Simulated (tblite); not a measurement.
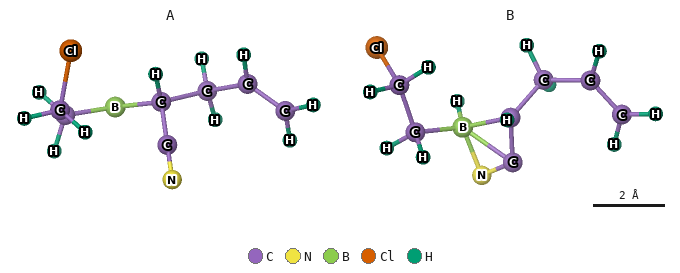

Two geometries of C$_{7}$H$_{11}$BClN, drawn at one scale. One is the start of a relaxation, the other its converged end. The picture is a ball-and-stick view, seen at a tilt.

Method: GFN2-xTB geometry optimisation, gas phase (tblite). 

Question: Which geometry has the lower energy?

Answer: Structure A is the relaxed one. Over 289 geometry steps the energy falls by 39.3 kcal/mol. The largest move after the best rigid fit is that of the N atom, 2.50 Å. Largest moves by element: N 2.50 Å, Cl 2.35 Å, H 1.88 Å, C 1.23 Å, B 0.68 Å. Some distances before and after: B–N 1.529 → 3.424 Å, B–C 1.747 → 2.456 Å, B–C 1.632 → 1.575 Å, C–H 1.133 → 1.098 Å. Bonds break: B–N (1.53 → 3.42 Å). Bond angles that change, for instance: C–C–N 120.4° → 178.6°, C–C–B 69.4° → 108.2°, C–C–H 117.7° → 108.5°. Groups turn about C–C by about 45°.

The GFN2-xTB geometry optimisation behind this (21 atoms in its input) took 4.8 s of wall time on one thread of Arm Neoverse N1, with a peak memory of 0.18 GiB. The host was shared with other jobs, which can slow a run.
